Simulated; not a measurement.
## Single-point calculation of Hf

Hf (slab, 8 atoms in the cell), computed with DFT PBEsol, spin-orbit coupling, plane waves, PAW.

The run did not end well. It belongs to a series of runs on one base structure; here: bands of the relaxed slab with spin-orbit coupling. Figures and captions count atoms from 1; the log counts them from 0 in places.

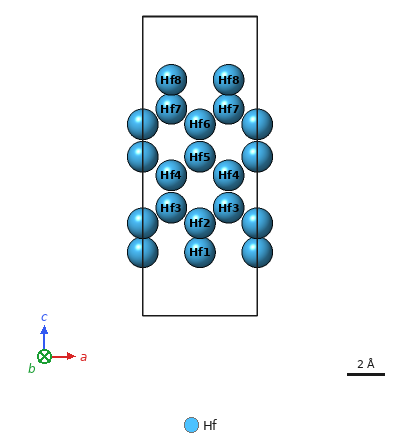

Fig. 1: The structure as given in the input (spheres-only view of the 2 × 1 repeat of the cell, with the vacuum cut short, along the b axis; atoms are numbered from 1 in the order of the input).

The input
```yaml
crystal:
  lattice:
    - [3.1602335644, 0.0, 0.0]
    - [0.0, 4.9962246985, 0.0]
    - [0.0, 0.0, 25.035089345]
  atoms:
    - { symbol: Hf, position: [0.0, 0.75, 0.3098599949] }
    - { symbol: Hf, position: [0.0, 0.25, 0.3737196475] }
    - { symbol: Hf, position: [0.5, 0.75, 0.4080552924] }
    - { symbol: Hf, position: [0.5, 0.25, 0.4794557357] }
    - { symbol: Hf, position: [0.0, 0.75, 0.5205442612] }
    - { symbol: Hf, position: [0.0, 0.25, 0.5919447103] }
    - { symbol: Hf, position: [0.5, 0.75, 0.626280355] }
    - { symbol: Hf, position: [0.5, 0.25, 0.6901400029] }
basis:
  ecutwfc: 420
kpoints:
  mp_grid: { grid: [11, 7, 1] }
  band_path:
    path: [[0.5, 0, 0], [0, 0, 0], [0, 0.5, 0], [0.5, 0.5, 0], [0, 0, 0]]
    npoints: 12
hamiltonian:
  xc: pbesol
scf:
  occupations: { method: gaussian, width: 0.1 }
  n_extra_bands: 44
output:
  forces: true
  eigenvalues: true
  populations: true
  fatbands: true
  write_density: true
  write_potential: true
  elf: true
  volumetric_format: npy
magnetization:
  noncollinear: true
  spin_orbit: true
efield:
  axis: 3
  dipole_correction: true
  ramp_width: 0.04
```

Run on 2 threads of Arm Neoverse V1, 24 GiB of memory available, shared host.

Launch command:
```bash
dft run input.yaml --threads 2 --pin off --max-ram 5632MiB --backend cpu --events-out ev --progress --plain --runs-dir out
```

What the program printed
```
scf.n_extra_bands = 44 over 208 filled bands (N_el = 208.0): the run solves 252 bands
Engine: dft, aarch64-unknown-linux-gnu
Pseudopotentials: kind: paw_fr
Pseudopotential: Hf, paw_fr, valence charge 26, recommended cutoff 420 eV (normal), Hf.paw#standard-fr
Functional definition: PBEsol
  exchange = pbesol_x
  correlation = pbesol_c
non-collinear run that drives no moment, with spin-orbit: no starting moment large enough to seed its density (crystal.atoms[].spin), no starting occupations that ask for one, no magnetisation constraint and no magnetic field, so the semilocal B_xc is pinned to zero
Crystal: 8 atoms, lattice volume = 395.285 Å³
Basis set: ecut = 420 eV, 7717 PW (Γ), exchange–correlation on 48×72×360 points (8 copies of the dense FFT grid, shifted against one another)
Bands: 252, of which v1, the nominal top of the filled ones, is band 208 counted from 1 (207 counted from 0)
Symmetry: 4 space group operations + 4 with time reversal
k-points: 24 of 77
Projection manifold: j_resolved (fully-relativistic pseudo-atomic orbitals)
Non-local potential: Hf, projectors of the file, l = 0: 3, l = 1: 4, l = 2: 4, l = 3: 6
PAW form: soft (Blöchl's): semilocal exchange-correlation on the pseudo side does not see the compensation charge
PAW frozen core: Hf, regenerated for the run's functional, and the local potential with it (the file was generated under x = pbe(κ = 0.804, μ = 0.2195149727645171), c = pbe(β = 0.06672455060314922))
PAW one-centre angular grid: Hf, 590 points (default); XC on 64 Gauss nodes
Initial density: superposition of atomic densities (neutral atoms: chi_scale 0, normalization atom)
Initial wavefunctions: pseudopotential atomic-orbital guess
Functional: x = pbesol(κ = 0.804, μ = 0.12345679012345678), c = pbesol(β = 0.046)
SCF iter   1: F=—  HF=-124931.631777 eV  |F-HF|=—  |Δ(HF+E_count)|=         —  Δρ=3.75e-2  dr2=8.62e1  dr2_m=0.00e0 (ungated)  ethr=3.10e-3  |M|=0.00e0 ∫|m|=0.00e0 μB  |m|>n=0.0e0 m-floor=0.0e0 τ_xc=0.0e0  β_m=1.00  p=-0.000 e·Å  D=-1.13e-15 V/Å  ΔV_dip=0.00 eV  dr2_dipole=2.30e-5  V_vac-E_F(+/−)=7.09/7.09 eV  ⟨swp⟩=7.2  Hψ=26768  notcnv=0  defer=48
efield: sawtooth ramp at fractional position 0.9800 (placed from the atoms, in the widest stretch of the axis that holds none; the zero of the levels goes with the place), width 0.0400; the density the first Hamiltonian is built on has a dipole p = -0.000 e·Å; the dipole correction subtracts the counter field D = -1.13e-15 V/Å, which shifts the + side's vacuum level by +0.00 eV against the − side's; the planar-averaged density in the ramp window peaks in size at 3.2e-8 e/Å³
preconditioner: auto → LDOS  [metal: Δε(μ)=0.010 eV  Ē_g=16.738 eV  σ=0.100 eV  W_gap=0.06  n_scr=94 (ndim 8)  ℏωp=25.9 eV  f_vac=0.507  D(μ)=9.95/eV (n_scr^D=56)  β→1.0]
spin=Noncollinear: LDOS preconditioning applied to the charge; magnetization (m_x, m_y, m_z) channels mix plain (no charge-response kernel on spin).
SCF iter   2: F=—  HF=-124931.588318 eV  |F-HF|=—  |Δ(HF+E_count)|=   4.35e-2  Δρ=4.54e-2  dr2=1.62e2  dr2_m=0.00e0 (ungated)  ethr=3.10e-3  |M|=0.00e0 ∫|m|=0.00e0 μB  |m|>n=0.0e0 m-floor=0.0e0 τ_xc=0.0e0  β_m=0.49  p=0.000 e·Å  D=1.10e-4 V/Å  ΔV_dip=-0.00 eV  dr2_dipole=1.91e-4  V_vac-E_F(+/−)=1.00/1.00 eV  ⟨swp⟩=6.4  Hψ=14696  notcnv=1  defer=812
SCF iter   3: F=—  HF=-124925.363040 eV  |F-HF|=—  |Δ(HF+E_count)|=    6.23e0  Δρ=1.09e-2  dr2=1.04e0  dr2_m=0.00e0 (ungated)  ethr=3.10e-3  |M|=0.00e0 ∫|m|=0.00e0 μB  |m|>n=0.0e0 m-floor=0.0e0 τ_xc=0.0e0  β_m=0.68  p=-0.000 e·Å  D=-3.61e-7 V/Å  ΔV_dip=0.00 eV  dr2_dipole=2.10e-5  V_vac-E_F(+/−)=3.58/3.58 eV  ⟨swp⟩=4.1  Hψ=12493  notcnv=0  defer=784
SCF iter   4: F=—  HF=-124925.288055 eV  |F-HF|=—  |Δ(HF+E_count)|=   7.50e-2  Δρ=4.01e-3  dr2=1.45e-1  dr2_m=0.00e0 (ungated)  ethr=4.98e-4  |M|=0.00e0 ∫|m|=0.00e0 μB  |m|>n=0.0e0 m-floor=0.0e0 τ_xc=0.0e0  β_m=0.63  p=-0.000 e·Å  D=-6.34e-5 V/Å  ΔV_dip=0.00 eV  dr2_dipole=1.06e-7  V_vac-E_F(+/−)=3.35/3.34 eV  ⟨swp⟩=2.9  Hψ=11174  notcnv=0  defer=789
SCF iter   5: F=—  HF=-124925.273832 eV  |F-HF|=—  |Δ(HF+E_count)|=   1.42e-2  Δρ=2.01e-3  dr2=9.62e-2  dr2_m=0.00e0 (ungated)  ethr=6.96e-5  |M|=0.00e0 ∫|m|=0.00e0 μB  |m|>n=0.0e0 m-floor=0.0e0 τ_xc=0.0e0  β_m=0.59  p=-0.000 e·Å  D=-5.04e-5 V/Å  ΔV_dip=0.00 eV  dr2_dipole=9.42e-8  V_vac-E_F(+/−)=3.32/3.32 eV  ⟨swp⟩=2.0  Hψ=10128  notcnv=0  defer=789
SCF iter   6: F=—  HF=-124925.270813 eV  |F-HF|=—  |Δ(HF+E_count)|=   3.02e-3  Δρ=7.78e-4  dr2=2.15e-2  dr2_m=0.00e0 (ungated)  ethr=4.63e-5  |M|=0.00e0 ∫|m|=0.00e0 μB  |m|>n=0.0e0 m-floor=0.0e0 τ_xc=0.0e0  β_m=0.56  p=-0.000 e·Å  D=-3.37e-5 V/Å  ΔV_dip=0.00 eV  dr2_dipole=5.99e-8  V_vac-E_F(+/−)=3.35/3.35 eV  ⟨swp⟩=2.8  Hψ=8577  notcnv=0  defer=789
SCF iter   7: F=—  HF=-124925.270456 eV  |F-HF|=—  |Δ(HF+E_count)|=   3.57e-4  Δρ=3.39e-4  dr2=1.38e-3  dr2_m=0.00e0 (ungated)  ethr=1.03e-5  |M|=0.00e0 ∫|m|=0.00e0 μB  |m|>n=0.0e0 m-floor=0.0e0 τ_xc=0.0e0  β_m=0.74  p=-0.000 e·Å  D=-1.97e-5 V/Å  ΔV_dip=0.00 eV  dr2_dipole=3.55e-8  V_vac-E_F(+/−)=3.40/3.40 eV  ⟨swp⟩=2.0  Hψ=5501  notcnv=0  defer=789
SCF iter   8: F=—  HF=-124925.270811 eV  |F-HF|=—  |Δ(HF+E_count)|=   3.55e-4  Δρ=9.75e-5  dr2=5.09e-5  dr2_m=0.00e0 (ungated)  ethr=6.61e-7  |M|=0.00e0 ∫|m|=0.00e0 μB  |m|>n=0.0e0 m-floor=0.0e0 τ_xc=0.0e0  β_m=0.76  p=-0.000 e·Å  D=-9.16e-6 V/Å  ΔV_dip=0.00 eV  dr2_dipole=5.99e-9  V_vac-E_F(+/−)=3.45/3.45 eV  ⟨swp⟩=3.9  Hψ=10556  notcnv=0  defer=789
SCF iter   9: F=—  HF=-124925.270934 eV  |F-HF|=—  |Δ(HF+E_count)|=   1.22e-4  Δρ=3.62e-5  dr2=1.17e-5  dr2_m=0.00e0 (ungated)  ethr=2.45e-8  |M|=0.00e0 ∫|m|=0.00e0 μB  |m|>n=0.0e0 m-floor=0.0e0 τ_xc=0.0e0  β_m=0.70  p=-0.000 e·Å  D=-3.60e-6 V/Å  ΔV_dip=0.00 eV  dr2_dipole=1.02e-9  V_vac-E_F(+/−)=3.46/3.46 eV  ⟨swp⟩=2.2  Hψ=11035  notcnv=0  defer=789
SCF iter  10: F=—  HF=-124925.270935 eV  |F-HF|=—  |Δ(HF+E_count)|=   9.48e-7  Δρ=1.79e-5  dr2=1.13e-6  dr2_m=0.00e0 (ungated)  ethr=5.60e-9  |M|=0.00e0 ∫|m|=0.00e0 μB  |m|>n=0.0e0 m-floor=0.0e0 τ_xc=0.0e0  β_m=0.62  p=-0.000 e·Å  D=-2.09e-6 V/Å  ΔV_dip=0.00 eV  dr2_dipole=3.87e-12  V_vac-E_F(+/−)=3.46/3.46 eV  ⟨swp⟩=2.2  Hψ=10301  notcnv=0  defer=789
SCF iter  11: F=—  HF=-124925.270935 eV  |F-HF|=—  |Δ(HF+E_count)|=   3.30e-7  Δρ=6.24e-6  dr2=1.90e-7  dr2_m=0.00e0 (ungated)  ethr=5.41e-10  |M|=0.00e0 ∫|m|=0.00e0 μB  |m|>n=0.0e0 m-floor=0.0e0 τ_xc=0.0e0  β_m=0.70  p=-0.000 e·Å  D=-1.18e-6 V/Å  ΔV_dip=0.00 eV  dr2_dipole=9.93e-12  V_vac-E_F(+/−)=3.46/3.46 eV  ⟨swp⟩=3.0  Hψ=10920  notcnv=0  defer=789
SCF iter  12: F=-124925.270935 eV  HF=-124925.270935 eV  |F-HF|=8.99e-9  |Δ(HF+E_count)|=   3.18e-7  Δρ=2.09e-6  dr2=4.44e-8  dr2_m=0.00e0 (ungated)  ethr=4.81e-11  |M|=0.00e0 ∫|m|=0.00e0 μB  |m|>n=0.0e0 m-floor=0.0e0 τ_xc=0.0e0  p=-0.000 e·Å  D=-4.03e-7 V/Å  ΔV_dip=0.00 eV  dr2_dipole=2.20e-12  V_vac-E_F(+/−)=3.46/3.46 eV  ⟨swp⟩=23.5  Hψ=64534  notcnv=0
SCF 1 converged in 12 iterations: F = -124925.270935 eV  dr2 = 4.44e-8
  greatest PAW one-centre occupation: 0.998 electrons in one spin orbital (limit 2), on the Hf atom at site 2 (counted from 0), in its partial waves of l = 0
```

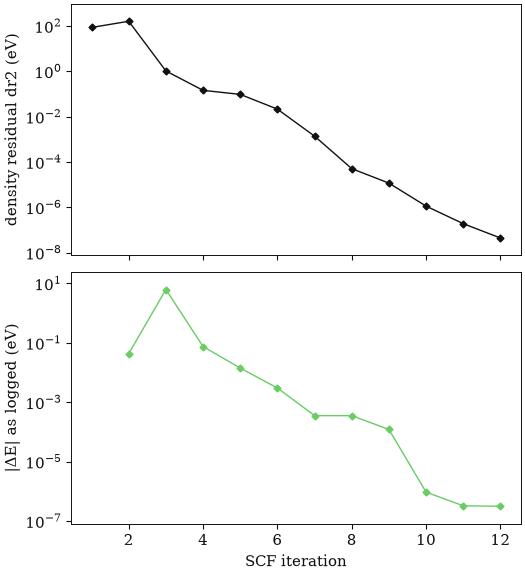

Fig. 2: Convergence of the self-consistent field: density residual dr2 and size of the energy change against the SCF iteration. The run ended after 12 iterations.

```
NSCF: frozen V_eff on 49 k-points
```

Outcome

| quantity | value |
| --- | --- |
| outcome | stopped at the time limit |
| wall time | 36 min (CPU time 71 min) |
| peak memory | 4.9 GiB |

Diagnosis

The run was cut off by its time limit, so the output is incomplete.
